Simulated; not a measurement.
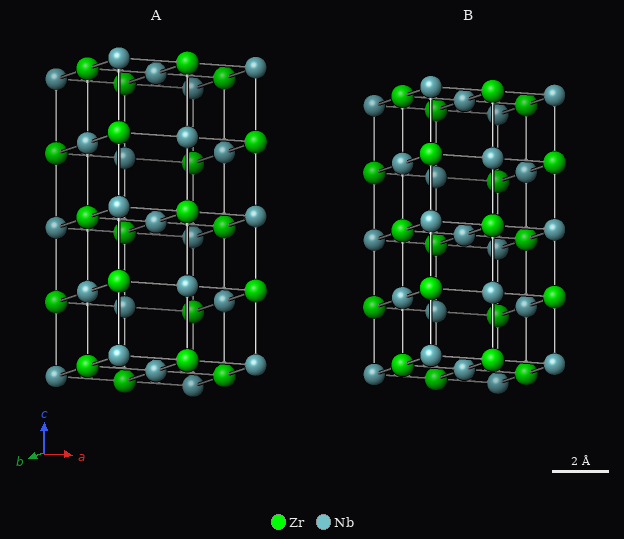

Two geometries of a crystal of Zr$_{3}$Nb$_{4}$ (a generated structure, set up in Pm-3m) (coarse preliminary run), drawn at one scale. One is the start of a relaxation, the other its converged end. The picture is a ball-and-stick view of the cell of the calculation, repeated 1 × 1 × 2 with one cell outlined, seen from a free direction.

Theory: DFT PBE, scalar-relativistic, plane waves, PAW. Settings: plane-wave cutoff 420 eV; k-point mesh 4 × 4 × 4; occupations gaussian; smearing width 0.1 eV; no spin polarisation; cell and atoms relaxed; force threshold 0.04 eV/Å; at most 70 steps.

Which geometry has the lower energy?

Answer. Structure A is the relaxed one. The atoms keep their places relative to the cell (all moves are under 0.005 Å). The drawn cell changes as follows: a = b = c 4.928 → 5.454 Å (+10.7 %); the volume changes by +35.5 %. Near-neighbour distances that change, for instance: Zr–Zr 3.485 → 3.856 Å, Nb–Zr 2.464 → 2.727 Å. The space group stays Pm-3m (No. 221). Over 4 accepted moves (5 points after the start) the energy falls by 710 meV per atom. All forces vanish by symmetry, so only the cell relaxes. Pressure: 48.18 GPa at the start and 0.12 GPa at the end. At 1 point the geometry stayed and the basis and grid were re-selected for the new cell (energy shift of 2.9 meV per atom at most each time).

The PBE cell relaxation behind this (7 atoms in its input) needed 61 s of wall time on one thread of Intel Xeon at 2.5 GHz (Skylake/Cascade Lake), with a peak memory of 0.46 GiB. Command: `dft run input.yaml --threads 1 --pin off --max-ram 2560MiB --backend cpu --events-out ev --progress --plain --runs-dir out`. The host was shared, so the time is rough. The program was a development build.
